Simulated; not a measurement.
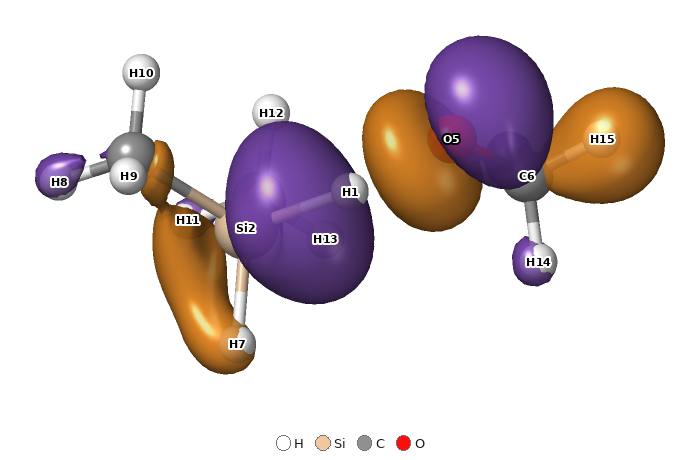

C2H8Si···CH3O (doublet). One frontier orbital at ±0.1 Å⁻³ᐟ² (orange and purple are the two phases), seen from one side.

A transition-state structure; geometry: PBE0-D4/def2-TZVP.

Method: UKS PBE0-D4/def2-TZVPP.

| atom | x (Å) | y (Å) | z (Å) |
| --- | --- | --- | --- |
| H | -0.2262 | 0.7784 | -0.5954 |
| Si | 0.5026 | 0.4100 | 0.7358 |
| C | -0.4820 | 1.1159 | 2.1583 |
| C | 0.6425 | -1.4533 | 0.8211 |
| O | -1.0550 | 0.7780 | -1.8557 |
| C | -0.4103 | -0.0582 | -2.7434 |
| H | 1.8609 | 1.0259 | 0.6828 |
| H | -0.0019 | 0.8852 | 3.1135 |
| H | -0.5656 | 2.2016 | 2.0731 |
| H | -1.4913 | 0.6986 | 2.1734 |
| H | 1.1342 | -1.7633 | 1.7475 |
| H | -0.3472 | -1.9162 | 0.7913 |
| H | 1.2258 | -1.8439 | -0.0165 |
| H | 0.6047 | 0.2746 | -3.0014 |
| H | -1.0069 | -0.0259 | -3.6681 |
| H | -0.3843 | -1.1073 | -2.4163 |

> Which orbital is it: HOMO (β) or LUMO (β)?

The LUMO (β), at −2.96 eV. By Hirshfeld shares it lies mainly on O5 (about 55 %), Si2 (about 20 %), C6 (about 5 %) and H1 (about 5 %).

Timing: the PBE0-D4/def2-TZVPP run behind this (16 atoms in its input) took 13 s on one NVIDIA H100 GPU, with 4 threads of AMD EPYC 7R13. The command was `dft run in.yaml --threads 4 --pin off --events-out ev --progress --plain --max-ram 66560MiB --backend cuda --devices 0, --max-vram 37GiB`. The host and GPU were shared, and the program was a development build.
